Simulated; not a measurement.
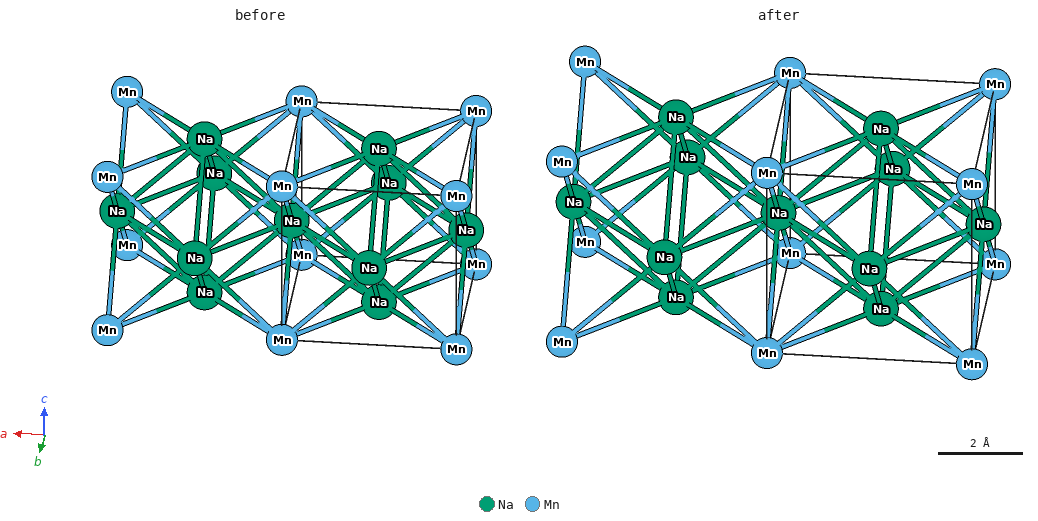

The structure of solid Na₃Mn (built on the Cu3Au (L1_2)_221 type) (coarse preliminary run) before (left) and after (right) a relaxation, at one scale.

The picture is a ball-and-stick view of the cell of the calculation, repeated 2 × 1 × 1 with one cell outlined, seen from a free direction.

Case: Cu3Au (L1_2) type (Pm-3m, No. 221).

The calculation used an electronic-structure code, DFT PBE, scalar-relativistic, plane waves, PAW. Settings: plane-wave cutoff 420 eV; k-point mesh 4 × 4 × 4; occupations gaussian; smearing width 0.1 eV; collinear spin; cell and atoms relaxed; force threshold 0.04 eV/Å; at most 70 steps.

What changed between the two?

Answer. The atoms keep their places relative to the cell (all moves are under 0.005 Å). The volume changes by +62.2 %, with a = b = c 4.188 → 4.921 Å (+17.5 %). Near-neighbour distances that change, for instance: Mn–Na 2.961 → 3.480 Å, Na–Na 2.961 → 3.480 Å. The space group stays Pm-3m (No. 221). Over 5 accepted moves (7 points after the start) the energy falls by 327 meV per atom. All forces vanish by symmetry, so only the cell relaxes. Pressure: 13.70 GPa at the start and −0.08 GPa at the end. The SCF was repeated twice at an unchanged geometry on a basis and grid sized afresh for the cell, which shifted the energy by 17.2 meV per atom at most. Cost: 23 s on 1 thread of Intel(R) Xeon(R) Platinum 8375C CPU @ 2.90GHz (Ice Lake), on a shared host, peak memory 0.42 GiB.

Limits of the set-up: the k-point mesh may be coarse for a cell with partly filled bands.
